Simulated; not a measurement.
# CuI3 (ReO3 type): one cell, many starting occupations (series 2)

Aim: start the open shells of CuI3 (ReO3 type) from different occupation matrices at one fixed cell, and see in which states the SCF ends. Cell and atoms stay fixed. This structure was made by substitution into a known type, so it needn't be the compound's stable form.

Computed with an electronic-structure code (DFT r²SCAN+U (U_eff = 2.5 eV on Cu d), plane waves, PAW, unless a step's input says otherwise).

### 1 Starting point

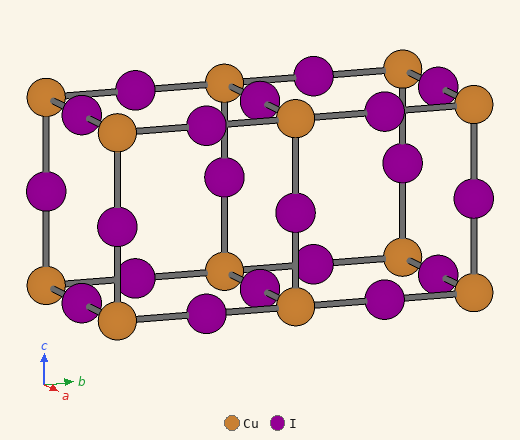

The starting structure, seen slightly off an axis (copper orange, iodine purple). 1×2×1 cells are drawn. Atoms on the faces are drawn again on the opposite ones.

Structure file:

```xyz
4
Lattice="5.5163 0.0000 0.0000 0.0000 5.5163 0.0000 0.0000 0.0000 5.5163" Properties=species:S:1:pos:R:3 pbc="T T T"
Cu    0.0000    0.0000    0.0000
I     2.7581    0.0000    0.0000
I     0.0000    0.0000    2.7581
I     0.0000    2.7581    0.0000
```

Magnetic order typed: ferromagnetic.

The runs: random orbitals: single harmonics, second filling; random orbitals: fully mixed, first filling; random orbitals: single harmonics, first filling; random orbitals: fully mixed, one electron more; random orbitals: drawn by pairs, first filling.

An earlier series on this cell reached its lowest free state from «natural orbitals of the symmetric run, filled by rank», perhaps among other starts.

### 2 Random orbitals: single harmonics, second filling

The input, input.yaml:

```yaml
crystal:
  lattice:
    - [5.51629245, 0.0, 0.0]
    - [0.0, 5.51629245, 0.0]
    - [0.0, 0.0, 5.51629245]
  atoms:
    - { symbol: Cu, position: [0.0, 0.0, 0.0], spin: 0.3 }
    - { symbol: I, position: [0.5, 0.0, 0.0] }
    - { symbol: I, position: [0.0, 0.0, 0.5] }
    - { symbol: I, position: [0.0, 0.5, 0.0] }
basis:
  ecutwfc: 500
  ecutrho_ratio: 4
kpoints:
  mp_grid: { grid: [4, 4, 4] }
hamiltonian:
  xc: r2scan
  hubbard:
    sites:
      - { site: 0, l: d, u_eff: 2.5, starting_ns: [{ spin: up, occupation_matrix: s0up }, { spin: down, occupation_matrix: s0down }] }
    occupation_matrices:
      s0up:
        matrix:
          - [0.97, 0.0, 0.0, 0.0, 0.0]
          - [0.0, 0.97, 0.0, 0.0, 0.0]
          - [0.0, 0.0, 0.97, 0.0, 0.0]
          - [0.0, 0.0, 0.0, 0.02, 0.0]
          - [0.0, 0.0, 0.0, 0.0, 0.97]
      s0down:
        matrix:
          - [0.97, 0.0, 0.0, 0.0, 0.0]
          - [0.0, 0.97, 0.0, 0.0, 0.0]
          - [0.0, 0.0, 0.97, 0.0, 0.0]
          - [0.0, 0.0, 0.0, 0.97, 0.0]
          - [0.0, 0.0, 0.0, 0.0, 0.02]
    ns_hold: { iters: 12 }
scf:
  occupations: { method: gaussian, width: 0.05 }
  lower_state_search: "off"
  max_iter: 150
output:
  forces: true
  stress: true
  eigenvalues: true
  populations: true
  hubbard: { sites: [{ site: 0, l: d }] }
magnetization:
  spin_polarized: true
```

The typed matrices put 0.97 on the chosen orbitals and 0.02 on the others, and are held for 12 cycles.

Started as:

```console
$ dft run input.yaml --threads 4 --pin off --max-ram 6144MiB --backend cpu --events-out ev --progress --plain --runs-dir out
```

What it wrote, shortened:

```text
Warning: crystal.symmetry: narrowed to the stabiliser of the occupation matrices — unitary ops 48 → 16; lowered by the specified shell (site 0, l: d); largest admitted image defect 8.9e-16, smallest excluded 9.5e-1 — at a splitting's scale: the group the occupation matrices' own texture admits
Warning: RAYON_NUM_THREADS=4 ignored (pool sized by the plan → 4); use --threads N
Cu: projections on atomic orbitals take those of the free atom [Ne] 3s2 3p6 3d10 4s1, of charge +0.00 (hamiltonian.pseudopotentials.projection_atoms); the dataset's partial waves leave at most 2.0e-6 of an orbital's norm unspanned inside its sphere
I: projections on atomic orbitals take those of the free atom [Kr] 4d10 5s2 5p5, of charge +0.00 (hamiltonian.pseudopotentials.projection_atoms); the dataset's partial waves leave at most 9.4e-6 of an orbital's norm unspanned inside its sphere
[...]
Pseudopotentials: kind: paw
Pseudopotential: Cu, paw, valence charge 19, recommended cutoff 500 eV (meta_gga), Cu.paw
Pseudopotential: I, paw, valence charge 17, recommended cutoff 500 eV (meta_gga), I.paw
Functional definition: r2SCAN
[...]
Crystal: 4 atoms, lattice volume = 167.858 Å³
Basis set: ecut = 500 eV, 4337 PW (Γ), exchange–correlation on 180×180×180 points (64 copies of the dense FFT grid, shifted against one another)
Bands: 43, of which v1, the nominal top of the filled ones, is band 35 counted from 1 (34 counted from 0)
Symmetry: 16 space group operations
k-points: 18 of 64
[...]
Starting moments: Σ|m| = 0.3 μB on 1 of 4 sites
[...]
WARN: hamiltonian.hubbard: on 2 of 2 specified blocks the occupation matrix of this SCF's result fails the test of the specified filling. At site 0 ↑ (sites count from 0 in the list of atoms of the cell that this SCF solves) the least filled combination of the orbitals specified full has [...]
  electrons in the specified blocks: 7.8000 specified, 9.7390 found
  site 0 (l=d) ↓: largest change of an orbital's occupation 0.9786; electrons 3.9000 specified, 4.9450 found; spectral distance 0.9559
  site 0 (l=d) ↑: largest change of an orbital's occupation 0.8797; electrons 3.9000 specified, 4.7940 found; spectral distance 0.8839
--- Forces (eV/Å), atoms counted from 1 ---
  atom   1  Cu    -0.00000000    -0.00000000     0.00000000
  atom   2  I      0.00000000    -0.00000000     0.00000000
  atom   3  I     -0.00000000     0.00000000     0.00000000
  atom   4  I      0.00000000    -0.00000000     0.00000000
[...]
--- Stress (GPa, compression-positive) ---
       -0.835720       0.000000       0.000000
        0.000000      -0.835720       0.000000
        0.000000       0.000000      -0.835711
  P = ⅓ Tr σ = -0.8357 GPa (-8.357 kbar)
--- Band table (eV; the first three rows and the last of 36) ---
[...]
Occupation matrices written to <dir>
--- Löwdin populations: 4 sites ---
  site symbol       q [e]    m [muB]
     0     Cu     18.3684    -0.1359
     1      I     17.1498    -0.3805
     2      I     17.1498    -0.3805
     3      I     17.1498    -0.3805
  spilling = 0.002605 (of n_electrons = 70.000000)
--- Occupation matrices: 1 shell (run DFT+U table (all-electron-ortho-atomic); ε = 2.00e-2, under-converged) ---
  Cu0 d_3D: site group Oh (m-3m)
  Cu0 d_3D up     Tr n = 4.7940  λ = 0.900 0.900 0.998 0.998 0.998  [2× z2 0.50 (Eg 1.00) Eg(1.00) | 3× xz 0.33 (T2g 1.00) T2g(1.00)]
  Cu0 d_3D dn     Tr n = 4.9450  λ = 0.975 0.975 0.999 0.999 0.999  [2× z2 0.50 (Eg 1.00) Eg(1.00) | 3× xz 0.33 (T2g 1.00) T2g(1.00)]
  specified occupation → Cu0 d_3D up: matrix, ‖Δ‖_F = 0.8839, Tr Δ = -0.8940, displaced = 0.5173, d_λ = 0.8839; orbital distance = 0.7071
  specified occupation → Cu0 d_3D dn: matrix, ‖Δ‖_F = 0.9795, Tr Δ = -1.0450, displaced = 0.5225, d_λ = 0.9559; orbital distance = 1.2247
  Tr n, λ and their labels are of the run-group-symmetrised matrices; stabiliser: 48 of 96 elements of G0×{1,Θ} (closed), max defect 3.3e-6 at τ = 6.3e-3
```

Wall time 68 s (4 threads of Arm Neoverse N1, shared host); peak memory 1.2 GiB.

Result: no gap, pressure -0.8 GPa, moments in spheres Cu -0.19; I -0.24 μB, largest force component 0.00 eV/Å, 16 symmetry operations imposed. The program reports that the typed filling wasn't kept.

How the shells are filled (orbitals counted by the eigenvalues of the occupation matrices):

```csv
shell,channel,electrons,over 0.8,0.2 to 0.8,under 0.2
Cu 3d (atom 1),up,4.79,5,0,0
Cu 3d (atom 1),down,4.95,5,0,0
```

### 3 Random orbitals: fully mixed, first filling

input.yaml, as its differences from that of step 2:

```diff
@@ -6,3 +6,3 @@
   atoms:
-    - { symbol: Cu, position: [0.0, 0.0, 0.0], spin: 0.3 }
+    - { symbol: Cu, position: [0.0, 0.0, 0.0], spin: 2.0 }
     - { symbol: I, position: [0.5, 0.0, 0.0] }
@@ -26,3 +26,3 @@
           - [0.0, 0.0, 0.97, 0.0, 0.0]
-          - [0.0, 0.0, 0.0, 0.02, 0.0]
+          - [0.0, 0.0, 0.0, 0.97, 0.0]
           - [0.0, 0.0, 0.0, 0.0, 0.97]
@@ -30,7 +30,7 @@
         matrix:
-          - [0.97, 0.0, 0.0, 0.0, 0.0]
-          - [0.0, 0.97, 0.0, 0.0, 0.0]
-          - [0.0, 0.0, 0.97, 0.0, 0.0]
-          - [0.0, 0.0, 0.0, 0.97, 0.0]
-          - [0.0, 0.0, 0.0, 0.0, 0.02]
+          - [0.10517, -0.22592, 0.14205, 0.02913, -0.03989]
+          - [-0.22592, 0.81152, -0.11431, -0.20384, -0.14067]
+          - [0.14205, -0.11431, 0.71618, -0.32666, -0.19172]
+          - [0.02913, -0.20384, -0.32666, 0.51955, -0.27554]
+          - [-0.03989, -0.14067, -0.19172, -0.27554, 0.7976]
     ns_hold: { iters: 12 }
```

The typed matrices put 0.97 on the chosen orbitals and 0.02 on the others, and are held for 12 cycles.

Started as:

```console
$ dft run input.yaml --threads 4 --pin off --max-ram 6144MiB --backend cpu --events-out ev --progress --plain --runs-dir out
```

What it wrote, shortened:

```text
Warning: crystal.symmetry: narrowed to the stabiliser of the occupation matrices — unitary ops 48 → 2; lowered by the specified shell (site 0, l: d); largest admitted image defect 4.4e-16, smallest excluded 3.4e-1 — at a splitting's scale: the group the occupation matrices' own texture admits
Warning: RAYON_NUM_THREADS=4 ignored (pool sized by the plan → 4); use --threads N
Cu: projections on atomic orbitals take those of the free atom [Ne] 3s2 3p6 3d10 4s1, of charge +0.00 (hamiltonian.pseudopotentials.projection_atoms); the dataset's partial waves leave at most 2.0e-6 of an orbital's norm unspanned inside its sphere
I: projections on atomic orbitals take those of the free atom [Kr] 4d10 5s2 5p5, of charge +0.00 (hamiltonian.pseudopotentials.projection_atoms); the dataset's partial waves leave at most 9.4e-6 of an orbital's norm unspanned inside its sphere
[...]
[... 4 set-up lines as earlier in the session ...]
[...]
Crystal: 4 atoms, lattice volume = 167.858 Å³
[...]
WARN: hamiltonian.hubbard: on 1 of 2 specified blocks the occupation matrix of this SCF's result fails the test of the specified filling. At site 0 ↓ (sites count from 0 in the list of atoms of the cell that this SCF solves) the least filled combination of the orbitals specified full has [...]
--- Stress (GPa, compression-positive) ---
       -0.835820       0.000002       0.000002
       -0.000011      -0.835824       0.000010
       -0.000004       0.000009      -0.835827
  P = ⅓ Tr σ = -0.8358 GPa (-8.358 kbar)
--- Band table (eV; the first three rows and the last of 72) ---
[...]
Occupation matrices written to <dir>
--- Löwdin populations: 4 sites ---
  site symbol       q [e]    m [muB]
     0     Cu     18.3684     0.1359
     1      I     17.1498     0.3805
     2      I     17.1498     0.3805
     3      I     17.1498     0.3805
  spilling = 0.002605 (of n_electrons = 70.000000)
--- Occupation matrices: 1 shell (run DFT+U table (all-electron-ortho-atomic); ε = 2.56e-3) ---
  Cu0 d_3D: site group Oh (m-3m)
  Cu0 d_3D up     Tr n = 4.9450  λ = 0.975 0.975 0.999 0.999 0.999  [2× z2 0.50 (Eg 1.00) Eg(1.00) | 3× xz 0.33 (T2g 1.00) T2g(1.00)]
  Cu0 d_3D dn     Tr n = 4.7940  λ = 0.900 0.900 0.998 0.998 0.998  [2× z2 0.50 (Eg 1.00) Eg(1.00) | 3× xz 0.33 (T2g 1.00) T2g(1.00)]
  specified occupation → Cu0 d_3D up: matrix, ‖Δ‖_F = 0.0500, Tr Δ = -0.0950, displaced = 0.0475, d_λ = 0.0500; orbital distance = 0.0000
  specified occupation → Cu0 d_3D dn: matrix, ‖Δ‖_F = 1.2905, Tr Δ = -1.8440, displaced = 0.9483, d_λ = 1.2450; orbital distance = 1.1095
  Tr n, λ and their labels are of the run-group-symmetrised matrices; stabiliser: 48 of 96 elements of G0×{1,Θ} (closed), max defect 9.2e-6 at τ = 5.4e-4
```

Run time: 1.9 min. Hardware: 4 threads of Arm Neoverse N1, shared host; peak memory 1.4 GiB.

Result: no gap, pressure -0.8 GPa, moments in spheres Cu 0.19; I 0.24 μB, largest force component 0.00 eV/Å, 2 symmetry operations imposed. The program reports that the typed filling wasn't kept.

How the shells are filled (orbitals counted by the eigenvalues of the occupation matrices):

```csv
shell,channel,electrons,over 0.8,0.2 to 0.8,under 0.2
Cu 3d (atom 1),up,4.95,5,0,0
Cu 3d (atom 1),down,4.79,5,0,0
```

(Part 1 of 2 ends here.)
